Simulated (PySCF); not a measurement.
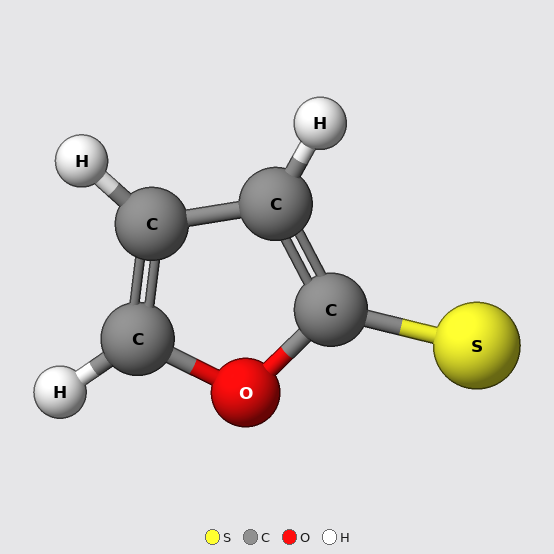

A ball-and-stick model of a molecule. Multiple sticks mark multiple bonds (one Kekulé form).

Charge −1, singlet. The geometry was computed by an optimisation with GFN2-xTB. No frequency run is at hand to confirm it as a minimum.

Count the atoms of each element.

Answer. C4H3OS(-), 9 atoms: 4 carbon, 3 hydrogen, 1 oxygen and 1 sulfur.

What is its SMILES?

Answer. [S-]c1ccco1

What is the point group of this geometry?

Answer. Cs.

The parts below concern this one geometry. Atoms keep their numbers from picture to picture.

Bond orders

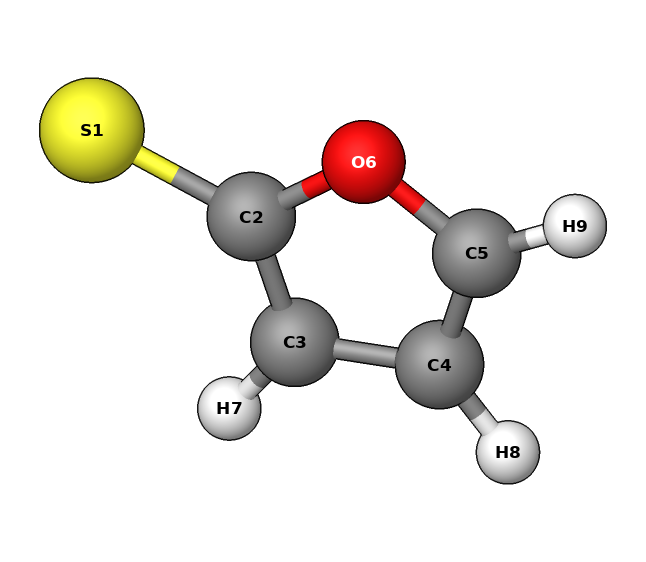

Every bond is drawn as one stick. No frequency run is at hand to confirm it as a minimum. Level of theory: PBE0/pcSseg-1 (PySCF 2.14.0).

List the Mayer bond orders of S1–C2, C2–C3, C2–O6, C3–C4, C3–H7, C4–C5, C4–H8, C5–O6, C5–H9.

```
 bond  Mayer order  length (Å)
S1–C2         1.31       1.686
C2–C3         1.42       1.383
C2–O6         1.01       1.368
C3–C4         1.27       1.410
C3–H7         1.01       1.073
C4–C5         1.58       1.360
C4–H8         0.99       1.077
C5–O6         1.05       1.361
C5–H9         1.00       1.074
```

NMR shielding

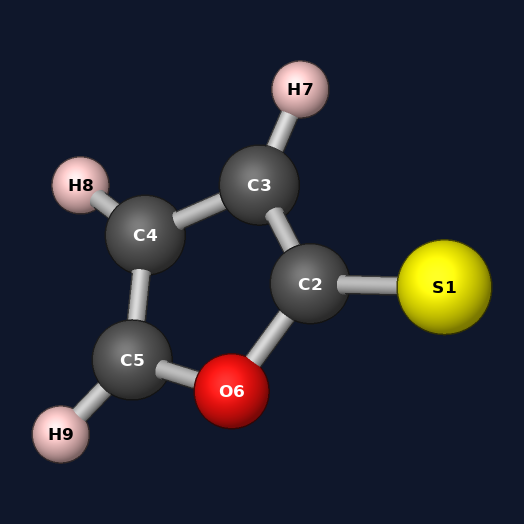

No frequency run is at hand to confirm it as a minimum. Properties computed with GIAO PBE0/pcSseg-1 NMR shielding, non-relativistic, gas phase (PySCF 2.14.0). Principal shieldings σ11 ≤ σ22 ≤ σ33, span Ω = σ33 − σ11, skew κ = 3(σiso − σ22)/Ω.

Give the shielding tensors of the O atoms.

```json
{"atom": "O6", "σ11": "−140.6", "σ22": "−26.5", "σ33": "222.0", "σiso": "18.3", "Ω": "362.6", "κ": "0.37"}
```

Shieldings and span in ppm.

Quadrupole coupling

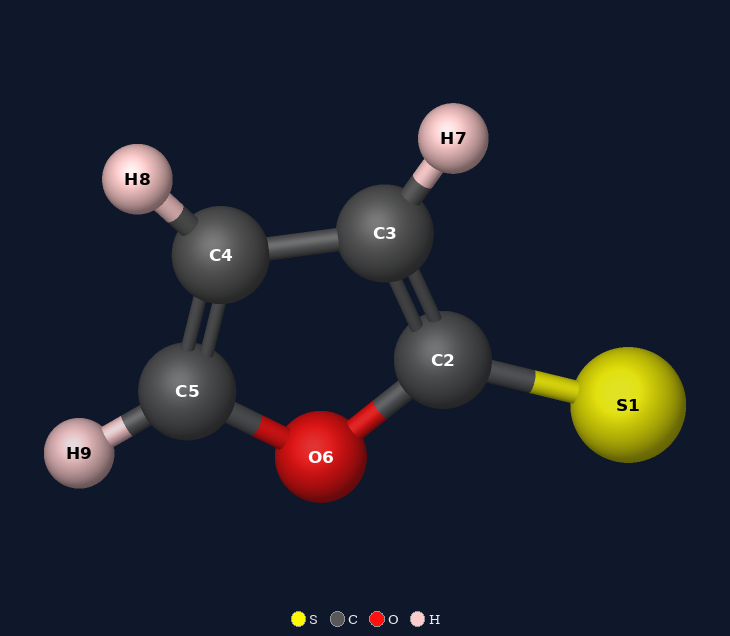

No frequency run is at hand to confirm it as a minimum. Electric field gradients from the ground-state density, PBE0/pcSseg-1 (PySCF 2.14.0), non-relativistic apart from any core potentials.

Give the largest field-gradient component, the quadrupole coupling constant and the asymmetry for 33S at S1 (Q = −67.81 mb), 17O at O6 (Q = −25.6 mb), 2H at H7 (Q = 2.86 mb), 2H at H8 (Q = 2.86 mb), 2H at H9 (Q = 2.86 mb).

| atom | V_zz (a.u.) | e²qQ/h (MHz) | η |
| --- | --- | --- | --- |
| S1 | 2.417 | −38.5 | 0.37 |
| O6 | 1.474 | −8.87 | 0.21 |
| H7 | 0.358 | 0.241 | 0.09 |
| H8 | 0.349 | 0.234 | 0.06 |
| H9 | 0.350 | 0.235 | 0.13 |

Run time: the PBE0/pcSseg-1 NMR shielding run behind this (9 atoms in its input) took 27 s on one thread (processor not recorded).
